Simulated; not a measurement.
```xyz
15

Al   -1.0254   -0.7165   -0.2236
O     0.4188   -0.3352   -1.1572
Al   -0.0857    1.2795   -1.7780
O    -1.6705    0.8749   -0.7436
O     0.7043    2.5682   -0.9627
F    -2.0186   -2.0105   -0.4982
H     0.9163   -0.9052    1.2218
N    -0.3446   -0.7897    1.5355
H     1.3468   -0.5601   -0.4036
O     1.9534   -0.8138    0.6017
H    -2.5598    1.2021   -0.8680
H     1.0400    3.3202   -1.4470
H    -0.6882   -1.5431    2.1194
H    -0.4245    0.0684    2.0710
H     2.4378   -1.6391    0.5321
```

A transition-state structure; geometry: PBE0-D4/def2-TZVP.

All numbers below come from an electronic-structure code, UKS PBE0-D4/def2-TZVPP.

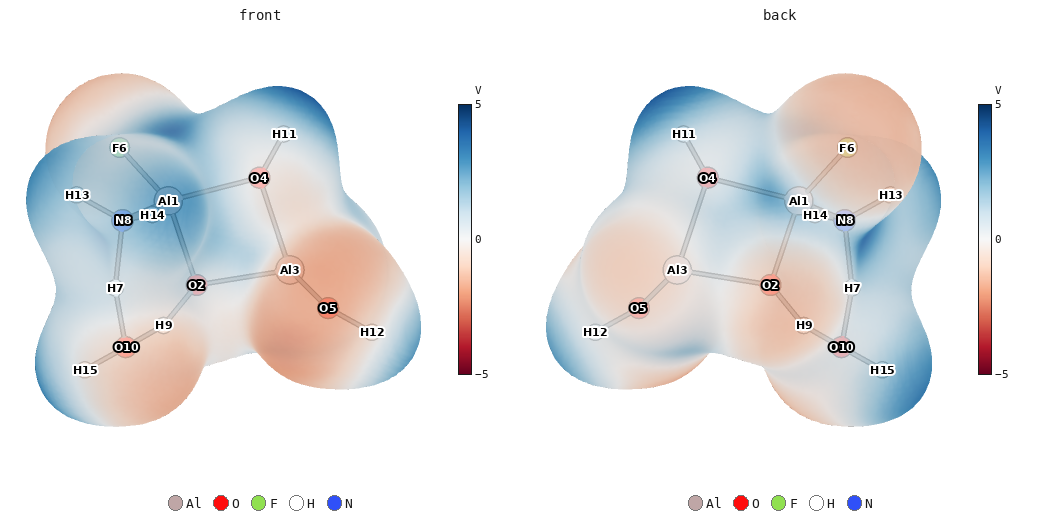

Al$_{2}$FH$_{7}$NO$_{4}$ (doublet). The electrostatic potential painted on the density surface at 0.004 e/bohr³, seen from the front and from behind; red is negative and blue positive.

Q: Which sites attract a positive test charge, and which a negative one?

A: A positive charge is drawn to the negative regions and a negative charge to the positive ones. The most negative region (about −2.1 V) lies over O5, the most positive (about +3.9 V) over H11. O5 is a likely acceptor of a hydrogen bond.

Time and hardware: the PBE0-D4/def2-TZVPP run behind this (15 atoms in its input) took 2.9 s on one NVIDIA H100 GPU, with 4 threads of AMD EPYC 7R13. Command: `dft run in.yaml --threads 4 --pin off --events-out ev --progress --plain --max-ram 46080MiB --backend cuda --devices 0, --max-vram 37GiB`. The host and GPU were shared, and the program was a development build.
